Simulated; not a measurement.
GdBr₃: single-point calculation

The run: single-point calculation of GdBr₃ (P4mm, 4 atoms in the cell). Method and program: DFT PBE, scalar-relativistic, plane waves, PAW, spin-polarised.

The structure was built on a prototype by a generator; it need not be a known phase. It belongs to a series of runs on one base structure; here: atom 3 (Br) moved 0.02 A along z. Figures and captions count atoms from 1; the log counts them from 0 in places.

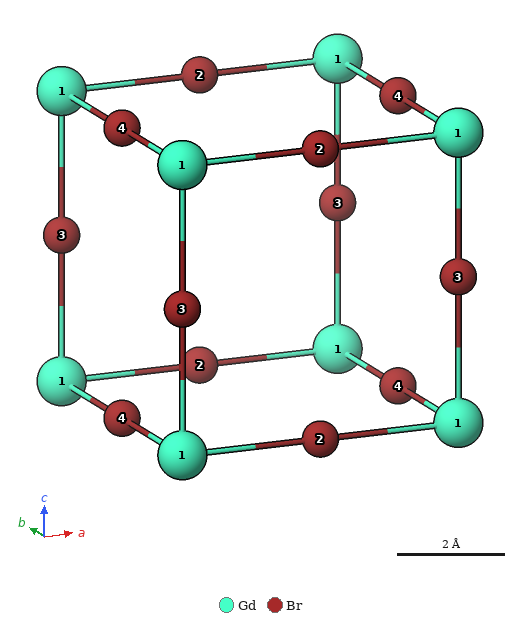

**Figure 1.** The structure as given in the input (ball-and-stick view of the cell of the calculation, seen slightly off an axis; atoms are numbered from 1 in the order of the input). An atom can appear more than once, as a periodic image. Near neighbours in the periodic cell (some may lie outside the picture): Gd has 6 Br at 2.81 to 2.85 Å; Br has 2 Gd at 2.81 to 2.85 Å.

Input file
```yaml
crystal:
  lattice:
    - [5.6530932818, 0.0, 0.0]
    - [0.0, 5.6530932818, 0.0]
    - [0.0, 0.0, 5.6530932818]
  atoms:
    - { symbol: Gd, position: [0.0, 0.0, 0.0], spin: 7.58 }
    - { symbol: Br, position: [0.5, 0.0, 0.0] }
    - { symbol: Br, position: [0.0, 0.0, 0.5035378861] }
    - { symbol: Br, position: [0.0, 0.5, 0.0] }
basis:
  ecutwfc: 420
  ecutrho_ratio: 4
kpoints:
  mp_grid: { grid: [6, 6, 6] }
hamiltonian:
  xc: pbe
scf:
  occupations: { method: gaussian, width: 0.05 }
  lower_state_search: "off"
output:
  forces: true
  stress: true
  eigenvalues: true
  populations: true
  write_density: true
  write_potential: true
  elf: true
  volumetric_format: npy
magnetization:
  spin_polarized: true
checkpoint:
  read: start.run
  write: ck
  compress: false
  write_wavefunctions: false
  write_every: 100000
```

Run on 2 threads of Arm Neoverse V2, 24 GiB of memory available, shared host.

Launch command:
```bash
dft run input.yaml --threads 2 --pin off --max-ram 2662MiB --backend cpu --events-out ev --progress --plain --runs-dir out
```

Output
```
Warning: checkpoint.read: the run can stay near the saved state's solution: 1 site(s) moved relative to the saved geometry (max |Δs| = 3.538e-3 fractional); the SCF starts from the saved state under `checkpoint.density_extrapolation: transplant`, in force with no word given. A run without `checkpoint.read` takes nothing of the state. A lower free energy from it at the same positions (and U, V and field ramp, if any), with starting moments typed, shows a solution that this start missed, and an equal or higher one rules none out (checkpoint.read, Limitations, in the input reference)
Gd: projections on atomic orbitals take those of the free atom [Kr 4d10] 4f7 5s2 5p6 5d1 6s2, of charge +0.00 (hamiltonian.pseudopotentials.projection_atoms); the dataset's partial waves leave at most 2.5e-4 of an orbital's norm unspanned inside its sphere
Engine: dft, aarch64-unknown-linux-gnu
Pseudopotentials: kind: paw
Pseudopotential: Gd, paw, valence charge 18, recommended cutoff 420 eV (normal), Gd.paw
Pseudopotential: Br, paw, valence charge 7, recommended cutoff 420 eV (normal), Br.paw
Functional definition: PBE
  parameter kappa = 0.804
  parameter beta = 0.06672455060314922
  exchange = pbe_x(kappa = kappa, mu = beta*pi^2/3)
  correlation = pbe_c(beta = beta)
Crystal: 4 atoms, lattice volume = 180.659 Å³
Basis set: ecut = 420 eV, 3575 PW (Γ), exchange–correlation on 80×80×80 points (8 copies of the dense FFT grid, shifted against one another)
Bands: 28, of which v1, the nominal top of the filled ones, is band 20 counted from 1 (19 counted from 0)
Symmetry: 8 space group operations
Space group: P4mm (ITA 99), of the structure as read, at distance tolerance 5.7e-5 Å
Magnetic group: BNS 99.163 (UNI 823), of the structure as read, at distance tolerance 5.7e-5 Å
k-points: 40 of 216 (time reversal used)
Non-local potential: Gd, projectors of the file, l = 0: 3, l = 1: 2, l = 2: 2, l = 3: 3
Non-local potential: Br, projectors of the file, l = 0: 2, l = 1: 2, l = 2: 2
PAW form: soft (Blöchl's): semilocal exchange-correlation on the pseudo side does not see the compensation charge
PAW one-centre angular grid: Gd, 590 points (default); XC on 64 Gauss nodes
PAW one-centre angular grid: Br, 110 points (default); XC on 64 Gauss nodes
Initial density: read from a saved state, or passed on in memory by an earlier SCF of this step, an earlier step, the calling program or the single point that the run made first, carried with its atoms to this geometry
Starting moments: Σ|m| = 7.58 μB on 1 of 4 sites; this step starts from the density that it was given
Initial wavefunctions: pseudopotential atomic-orbital guess
Functional: x = pbe(κ = 0.804, μ = 0.2195149727645171), c = pbe(β = 0.06672455060314922)
iter 1 solved again at ethr=2.07e-6 eV; its pass at ethr=3.10e-3 eV (dr2=8.07e-4 eV) is discarded
SCF iter   1: F=—  HF=-17689.057526 eV  |F-HF|=—  |Δ(HF+E_count)|=         —  Δρ=2.19e-4 (↑2.19e-4 ↓2.14e-4)  dr2=6.06e-4  dr2_m=3.99e-6  M=7.000 μB ∫|m|=7.017 μB  β_m=0.30  ethr=2.07e-6  ⟨swp⟩=3.1  Hψ=16557  notcnv=0
preconditioner: auto → Resta (q_TF=auto, 2.113 Å⁻¹)  ε∞=4.9  [insulator: Δε(μ)=1.687 eV  Ē_g=7.837 eV  σ=0.050 eV  W_gap=1.00  n_scr=26 (ndim 8)  ℏωp=15.4 eV  f_vac=0.272  D(μ)=0.00/eV (n_scr^D=0)  ε∞_Penn≈4.9]
spin=Collinear: Resta preconditioning applied to the charge; magnetization (m = ρ↑ − ρ↓) channel mixes plain (no charge-response kernel on spin).
SCF iter   2: F=—  HF=-17689.057456 eV  |F-HF|=—  |Δ(HF+E_count)|=   7.02e-5  Δρ=1.66e-4 (↑1.66e-4 ↓1.59e-4)  dr2=2.96e-4  dr2_m=2.62e-6  M=7.000 μB ∫|m|=7.017 μB  β_m=0.65  ethr=1.55e-6  ⟨swp⟩=1.0  Hψ=2240  notcnv=0
SCF iter   3: F=—  HF=-17689.057413 eV  |F-HF|=—  |Δ(HF+E_count)|=   4.28e-5  Δρ=2.74e-5 (↑2.74e-5 ↓2.53e-5)  dr2=4.45e-6  dr2_m=3.58e-8  M=7.000 μB ∫|m|=7.017 μB  β_m=0.75  ethr=7.58e-7  ⟨swp⟩=2.0  Hψ=3218  notcnv=0
SCF iter   4: F=—  HF=-17689.057419 eV  |F-HF|=—  |Δ(HF+E_count)|=   5.95e-6  Δρ=2.13e-5 (↑1.32e-5 ↓2.13e-5)  dr2=2.27e-6  dr2_m=4.01e-8  M=7.000 μB ∫|m|=7.017 μB  β_m=0.58  ethr=1.14e-8  ⟨swp⟩=2.0  Hψ=3593  notcnv=0
SCF iter   5: F=—  HF=-17689.057418 eV  |F-HF|=—  |Δ(HF+E_count)|=   8.17e-7  Δρ=4.59e-6 (↑4.55e-6 ↓4.59e-6)  dr2=1.21e-7  dr2_m=2.73e-9  M=7.000 μB ∫|m|=7.017 μB  β_m=0.73  ethr=5.82e-9  ⟨swp⟩=2.0  Hψ=2962  notcnv=0
SCF iter   6: F=-17689.057418 eV  HF=-17689.057418 eV  |F-HF|=1.52e-8  |Δ(HF+E_count)|=   2.02e-7  Δρ=1.47e-6 (↑1.47e-6 ↓1.30e-6)  dr2=1.24e-8  dr2_m=1.60e-10  M=7.000 μB ∫|m|=7.017 μB  ethr=2.56e-10  ⟨swp⟩=10.7  Hψ=15367  notcnv=0
SCF 1 converged in 6 iterations: F = -17689.057418 eV  dr2 = 1.24e-8
  greatest PAW one-centre occupation: 0.999 electrons in one spin orbital (limit 2), on the Gd atom at site 0 (counted from 0), in its partial waves of l = 0
```

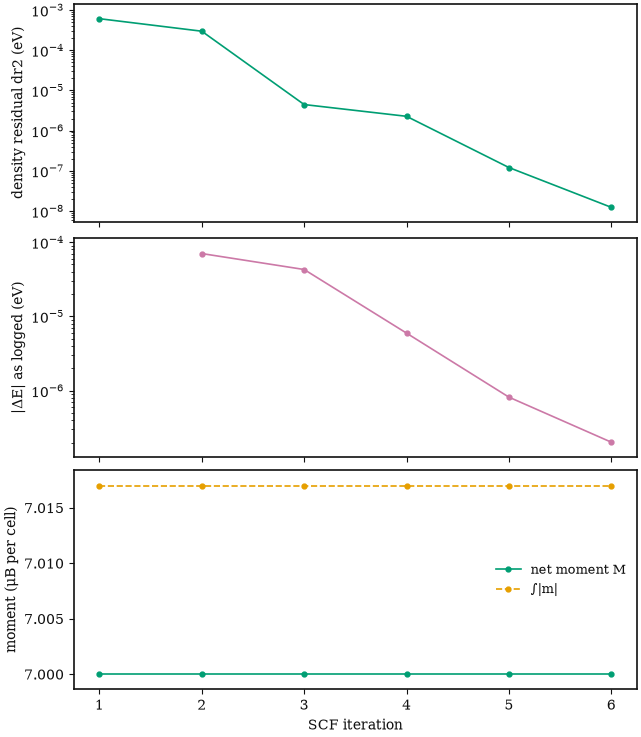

**Figure 2.** Convergence of the self-consistent field: density residual dr2, size of the energy change and magnetic moment against the SCF iteration. The residual falls at every step. The net moment stays at 7.0 μB per cell.

```
WARN: The input density's exchange-correlation potential varies sharply where the density is thin. Do not read a vacuum level from v_tot or v_xc, or from such a field of the output density. On a cell that repeats whose density bears no net charge and no dipole along the vacuum's axis use v_es (v_loc + v_h of the components); under efield.dipole_correction with no amplitude use v_es + v_field, which holds any external_charges[].barrier, or the levels of the report's work_function block, which leave it out; under a non-zero efield.amplitude the vacuum is tilted and has no level; on a cell that repeats and bears such a dipole with no correction it is tilted too, and efield.dipole_correction with no amplitude gives each side of its ramp a level where efield: is served; in a cell that repeats whose density bears a net charge (total_charge, or a fill off its count) it is curved and has none; of a slab under crystal.periodic whose density bears no net charge use v_es, which has a level on each side, short of where the two are joined; of another it falls or rises all the way out and has none; of a slab beside external_charges read slab_vacuum_level instead, which it has where they leave it neutral. The grid or the basis barely resolves most such structure, and the values can differ between equally converged runs; as a rule a tighter scf.convergence.dr2_threshold does not remove it. Where the density itself ripples (under the LDA too) a higher basis.ecutwfc lessens it. The files hold the spikes' plane waves up to the density's cutoff. Files: v_tot and the like, and their columns of v_z.tsv (output.write_potential); v_xc and the like, and their columns of v_comp_z.tsv (output.write_potential_components); where files of the output density stand in their place, no point of their own thin density is over the threshold below, and this is of outcome.potential() and, of a run that writes arrays (npy), the arrays of these names. Measured: with its Gaussian average of σ = 0.25 Å subtracted twice, the exchange-correlation potential is over 0.1 eV at 435 of the grid points where the equally averaged density (valence and model cores) is under 1e-3 e/Å³, and 1.02 eV at the most among them, at an averaged density of 2.4e-4 e/Å³. See output.write_potential in the manual, Limitations
SCF converged after 6 iterations
Magnetization: 7.0000 μB (23.0000 up, 16.0000 down)
Absolute magnetization: 7.0159 μB (∫|ρ↑−ρ↓|, with the PAW one-centre terms)
Spin contamination: 0.0089 ħ² per cell (⟨S²⟩ above its minimum at these occupations)
Per-site moments (μB) at R_I (Å): [(6.885931182444129, 1.1577004893119807), (0.006332533684294165, 1.16595048937125), (0.006214664299048298, 1.1577004893119807), (0.0063325336842945295, 1.16595048937125)]
Free energy (F): -17689.057418 eV
Harris-Foulkes:  -17689.057418 eV  (|F-HF|=1.52e-8)
Internal energy: -17689.057418 eV  (E = F + TS)
E sigma→0 (E₀):  -17689.057418 eV
Fermi energy:    1.439609 eV
--- Per-component energies (eV) ---
  E_band       = -310.936133
  E_kinetic    = 799.860900
  E_local      = -4614.004310  (includes V_loc(G=0)·N_el)
  E_nonlocal   = 502.316249
  E_hartree    = 1851.602045
  E_xc         = -1026.086316
  E_vxc        = -562.456768  (∫ρ·V_xc dr)
  E_paw        = -13190.332884  (= ΣΔE_a)
  E_vpaw       = -139.859215  (= ΣTr[D̂ρ^β])
  E_aug_tail   = -0.000000  (compensation charges beyond the density's cutoff)
  E_ewald      = -2012.413103
  E_smearing   = -0.000000  (= −TS)
  E_closure    = -0.000000  (closes the sum)
  Σ components = -17689.057418   (vs F -17689.057418, Δ=0.00e0)
--- Forces (eV/Å), atoms counted from 1 ---
  atom   1  Gd     0.00000000     0.00000000     0.06503764
  atom   2  Br     0.00000000     0.00000000     0.01384237
  atom   3  Br    -0.00000000     0.00000000    -0.09283412
  atom   4  Br     0.00000000     0.00000000     0.01384237
  max |Σ_I F_I| component: 1.12e-4 eV/Å
--- Stress (GPa, compression-positive) ---
        0.022393       0.000000      -0.000000
        0.000000       0.022393       0.000000
       -0.000000       0.000000       0.035802
  P = ⅓ Tr σ = 0.0269 GPa (0.269 kbar)
--- Band table (eV; the first three rows and the last of 80) ---
  k-point 0 ↑: bands = ["-43.4709", "-20.8816", "-20.8811", "-20.8811", "-12.7470", "-12.4539", "-12.4533", "-3.0062", "-3.0061", "-3.0061", "-2.9255", "-2.9255", "-2.9255", "-2.9096", "-1.2432", "-1.2432", "-1.2431", "0.0579", "0.0579", "0.0585", "0.2316", "0.2318", "0.2318", "3.7232", "3.7236", "3.7236", "5.0022", "5.0025"]
  k-point 1 ↑: bands = ["-43.4709", "-20.8894", "-20.8810", "-20.8810", "-12.7153", "-12.4528", "-12.4278", "-3.0056", "-3.0056", "-2.9950", "-2.9258", "-2.9230", "-2.9230", "-2.9096", "-1.4860", "-1.2084", "-1.2084", "-0.0560", "-0.0533", "-0.0533", "0.0352", "0.1891", "0.1891", "3.7311", "4.0186", "4.0186", "5.0048", "5.2547"]
  k-point 2 ↑: bands = ["-43.4709", "-20.9048", "-20.8807", "-20.8807", "-12.6671", "-12.4518", "-12.3571", "-3.0047", "-3.0047", "-2.9538", "-2.9264", "-2.9179", "-2.9179", "-2.9098", "-2.0463", "-1.1128", "-1.1128", "-0.3618", "-0.3349", "-0.3349", "-0.0105", "0.1718", "0.1718", "3.7470", "4.6337", "4.6337", "5.0098", "5.3888"]
  k-point 39 ↓: bands = ["-40.4218", "-18.7598", "-18.7591", "-18.7591", "-12.2238", "-12.2230", "-12.2230", "-2.7973", "-1.8920", "-1.8916", "-1.2453", "-1.2453", "-1.2446", "0.5962", "0.5962", "0.5966", "2.2849", "2.2849", "2.2849", "2.2869", "2.2869", "2.2869", "2.2998", "6.6802", "6.6802", "6.6802", "7.4169", "8.2903"]
--- Löwdin populations: 4 sites ---
  site symbol       q [e]    m [muB]
     0     Gd     17.3533     6.9572
     1     Br      7.1913     0.0127
     2     Br      7.1909     0.0127
     3     Br      7.1913     0.0127
  spilling = 0.001877 (of n_electrons = 39.000000)
```

File populations.tsv
```
# site	symbol	l	j	q_up	q_dn
# orbitals = lowdin
# n_electrons = 39.000000
# spilling = 0.001877
# projection_atom_Gd: [Kr 4d10] 4f7 5s2 5p6 5d1 6s2
0	Gd	0_5S	-	0.995242	0.996341
0	Gd	0_6S	-	0.237991	0.227719
0	Gd	1_5P	-	2.995856	2.993226
0	Gd	2_5D	-	0.928063	0.828025
0	Gd	3_4F	-	6.998094	0.152700
1	Br	0_4S	-	0.909243	0.908287
1	Br	1_4P	-	2.692778	2.681017
2	Br	0_4S	-	0.909209	0.908251
2	Br	1_4P	-	2.692609	2.680836
3	Br	0_4S	-	0.909243	0.908287
3	Br	1_4P	-	2.692778	2.681017
```

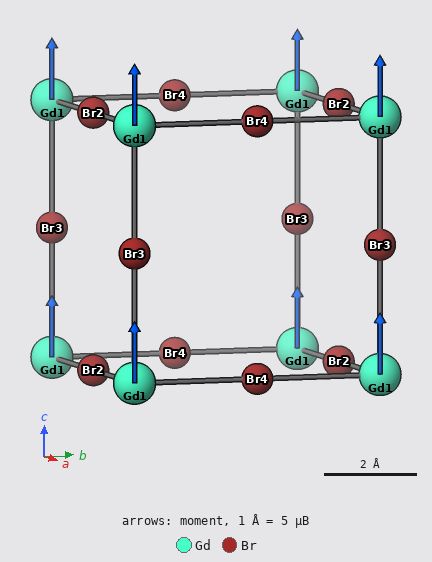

**Figure 3.** Magnetic moments of the sites as blue arrows (ball-and-stick view of the cell of the calculation, seen slightly off an axis; atoms are numbered from 1 in the order of the input); small moments hardly show. The run is collinear, so the axis drawn is arbitrary. Site moments: Gd1 (6.89 μB). They are counted near the atoms and needn't add up to the moment of the cell.

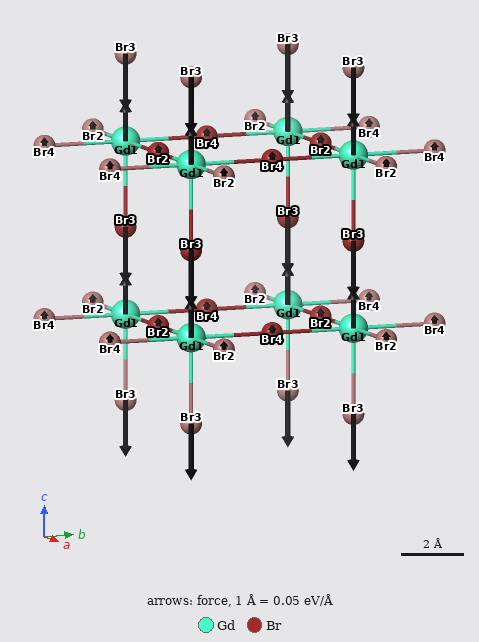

**Figure 4.** Forces on the atoms as black arrows (ball-and-stick view of the cell of the calculation, seen slightly off an axis; neighbours outside the cell are drawn fainter; atoms are numbered from 1 in the order of the input). The largest act on Br3 (0.09 eV/Å); Gd1 (0.07 eV/Å). The geometry is not a stationary point of this energy.

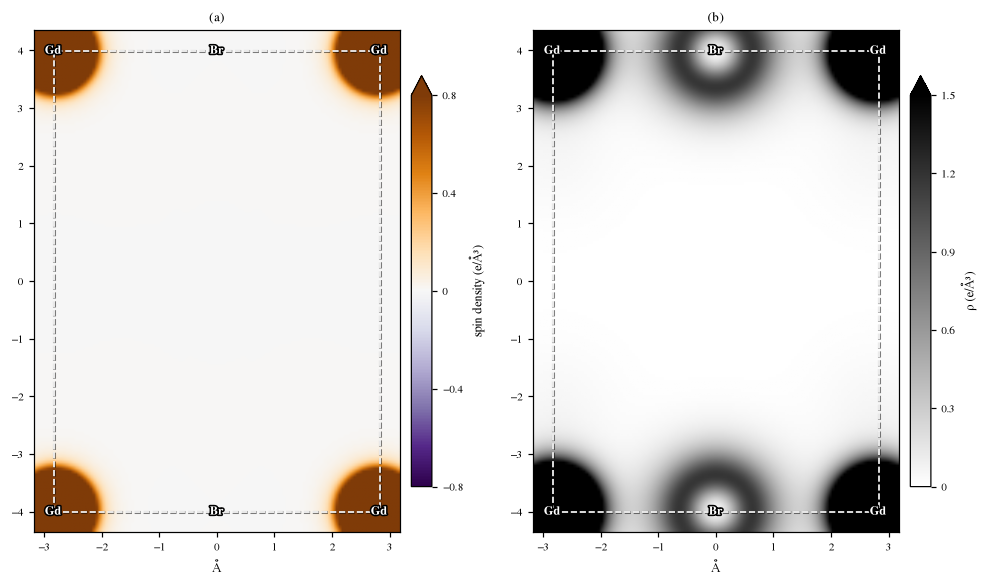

**Figure 5.** (a) magnetisation density (up minus down); (b) valence pseudo-density on the (101) plane of the conventional cell. Gd–Br (2.83 Å): ρ at the midpoint is about 0.29 e/Å³. Gd–Br (2.83 Å): the density is about 0.29 e/Å³ at the midpoint. The density dies away to nearly zero in the voids. The cell of the calculation (4 atoms) carries 7.0 μB net. The fields are those of the smooth PAW valence density.

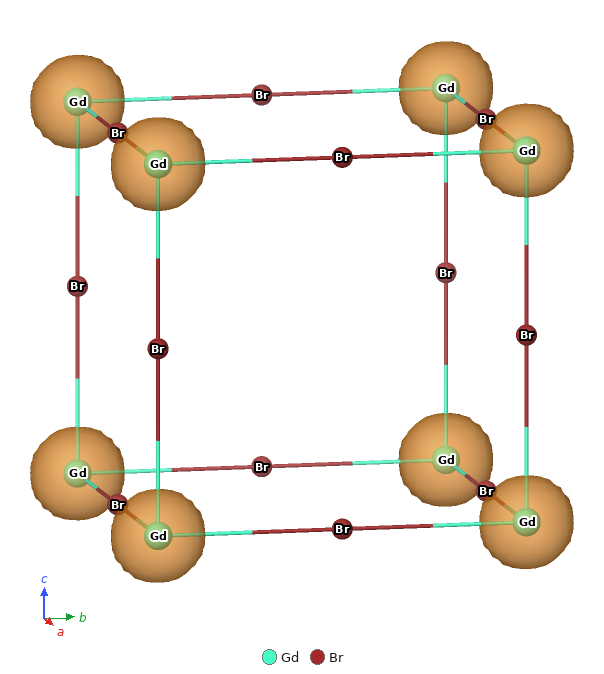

**Figure 6.** Isosurface of the spin density at +1 e/Å³ (orange), seen slightly off an axis. Sticks mark near contacts. The outline is the cell set on symmetry axes. The cell of the calculation (4 atoms) carries 7.0 μB net.

Key numbers

```tsv
quantity	value
outcome	converged
space group (tolerance 0.01 Å)	P4mm (99)
electrons treated	39
free energy	−17689.0574 eV
Fermi energy	1.440 eV
gap on the k-point mesh	1.69 eV
net moment of the cell	7.00 μB
integrated absolute moment	7.02 μB
pressure	0.03 GPa
largest force (length of the vector)	0.093 eV/Å
wall time	18 s (CPU time 35 s)
peak memory	0.57 GiB
```

Warnings of the run: the exchange-correlation potential is rough where the density is thin.
